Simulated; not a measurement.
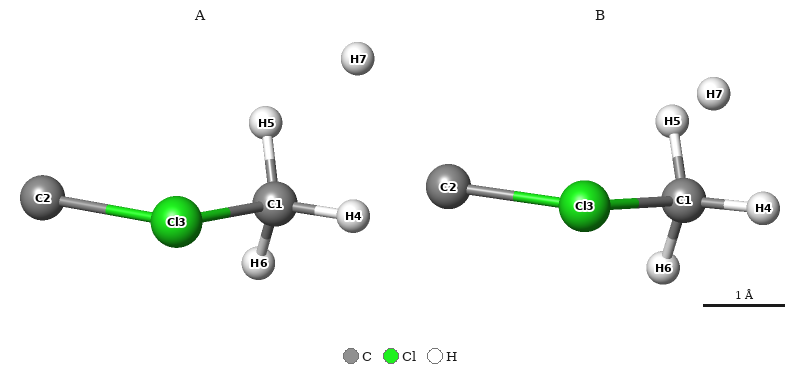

Two geometries of C₂H₄Cl (multiplicity 2), drawn at one scale. One is the start of a relaxation, the other its converged end. The picture is a ball-and-stick view, seen from a free direction.

These are results of an electronic-structure code, UKS PBE0-D4/def2-TZVP, not measurements. Set-up: force threshold 0.005 eV/Å; at most 200 steps.

Which of the two is the end point?

Answer. Structure A is the relaxed one. After 9 accepted moves (10 points after the start) the energy has fallen by 2.53 kcal/mol. Largest force component: 0.63 eV/Å at the start, 0.0023 eV/Å at the end. The line search rejected the trial step at point 9 of the run, counted from 0. The largest move after the best rigid fit is that of H7, 0.80 Å. By element the largest moves are H 0.80 Å, C 0.36 Å, Cl 0.24 Å. Among the contacts that change: C1–Cl3 1.868 → 1.788 Å, C2–Cl3 1.847 → 1.923 Å, C1–H5 1.104 → 1.087 Å, C1–H4 1.105 → 1.088 Å. Bond angles that change, for instance: C1–Cl3–C2 108.9° → 103.8°.

Limits of the set-up: the start holds two separate molecules, 2.4 Å apart at their closest, whose relative position is a soft coordinate.

The PBE0-D4/def2-TZVP run behind this (7 atoms in its input) needed 92 s (wall time) on 2 threads of Arm Neoverse V1. The command was `dft run in.yaml --threads 2 --pin off --events-out ev --progress --plain --max-ram 4352MiB`. The host was shared, and the program was a development build.
